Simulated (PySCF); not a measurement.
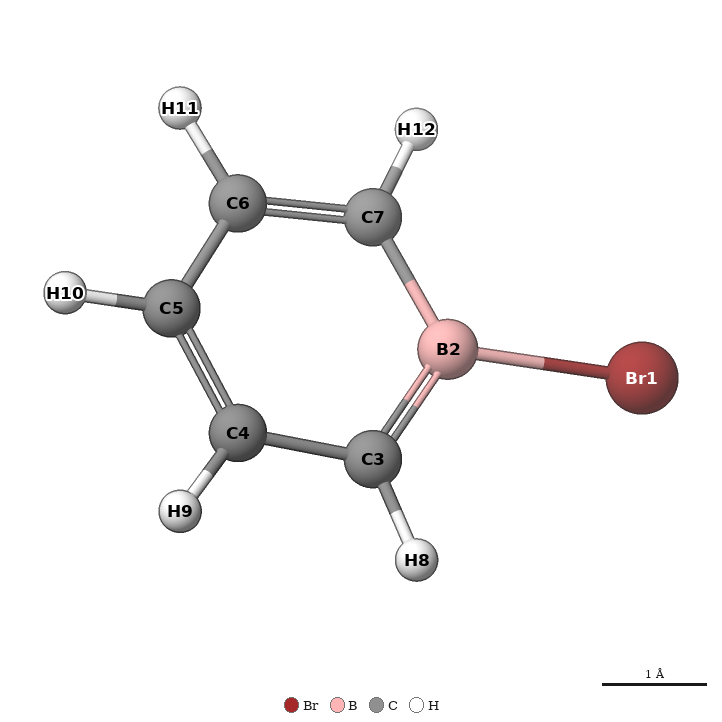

Charge −1, singlet. The geometry was computed by an optimisation with GFN2-xTB. No frequency run is at hand to confirm it as a minimum.

Estimate the angles Br1–B2–C3, C3–B2–C7, C4–C5–C6, C4–C5–H10, C3–C4–C5, C5–C4–H9, C3–C4–H9, B2–C3–C4, B2–C3–H8, C4–C3–H8.

```tsv
angle	degrees
Br1–B2–C3	121.0
C3–B2–C7	118.1
C4–C5–C6	121.4
C4–C5–H10	119.3
C3–C4–C5	122.0
C5–C4–H9	117.9
C3–C4–H9	120.1
B2–C3–C4	118.3
B2–C3–H8	124.9
C4–C3–H8	116.8
```

Cost: the TDDFT wB97X-D/def2-SVPD run behind this (12 atoms in its input) took 39 s of wall time on one thread of Arm Neoverse V1, with a peak memory of 0.85 GiB. The host was shared, so the time is rough.
